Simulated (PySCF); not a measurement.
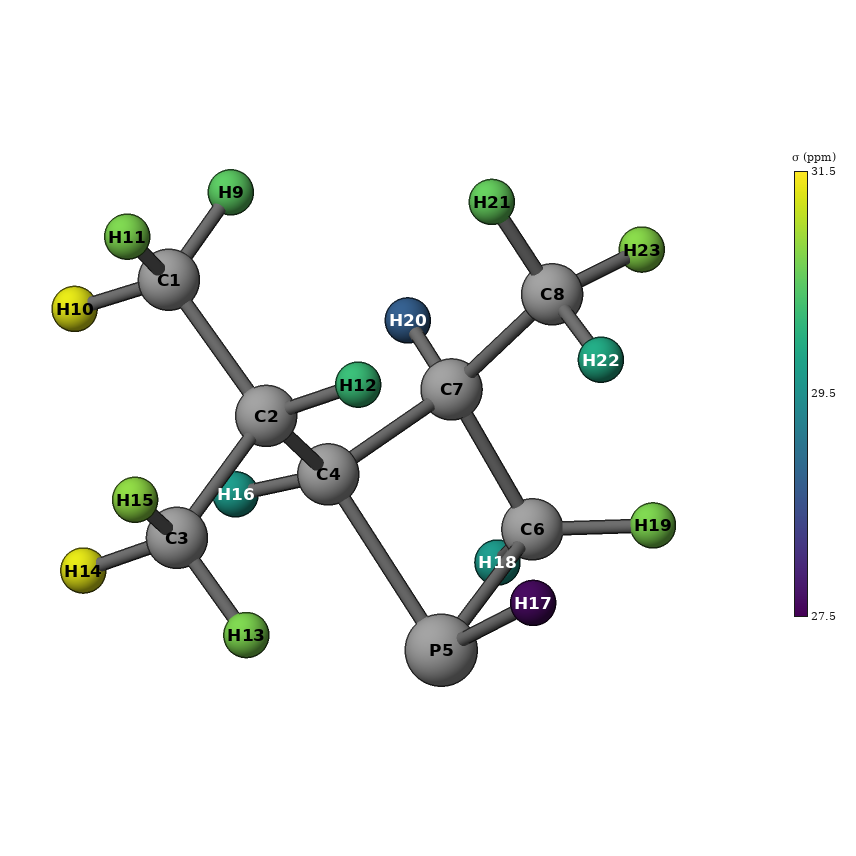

Atoms are coloured by their isotropic NMR shieldings (H only, the others grey). The computed structure is the end point of a GFN2-xTB optimisation. No frequency run is at hand to confirm it as a minimum. Level of theory: GIAO PBE0/pcSseg-1 NMR shielding, non-relativistic, gas phase (PySCF 2.14.0).

List the isotropic NMR shieldings of the H atoms.

```json
{"atom": "H9", "σ (ppm)": "30.49"}
{"atom": "H10", "σ (ppm)": "31.32"}
{"atom": "H11", "σ (ppm)": "30.71"}
{"atom": "H12", "σ (ppm)": "30.22"}
{"atom": "H13", "σ (ppm)": "30.71"}
{"atom": "H14", "σ (ppm)": "31.32"}
{"atom": "H15", "σ (ppm)": "30.82"}
{"atom": "H16", "σ (ppm)": "29.67"}
{"atom": "H17", "σ (ppm)": "27.62"}
{"atom": "H18", "σ (ppm)": "29.65"}
{"atom": "H19", "σ (ppm)": "30.71"}
{"atom": "H20", "σ (ppm)": "28.70"}
{"atom": "H21", "σ (ppm)": "30.55"}
{"atom": "H22", "σ (ppm)": "29.91"}
{"atom": "H23", "σ (ppm)": "30.77"}
```

The geometry is semi-empirical. Around P such bond lengths and angles can be off by a tenth of an ångström or more and by several degrees, and values that hang on the shape move with them.

The PBE0/pcSseg-1 NMR shielding run behind this (23 atoms in its input) took 2.1 min on one thread (processor not recorded).
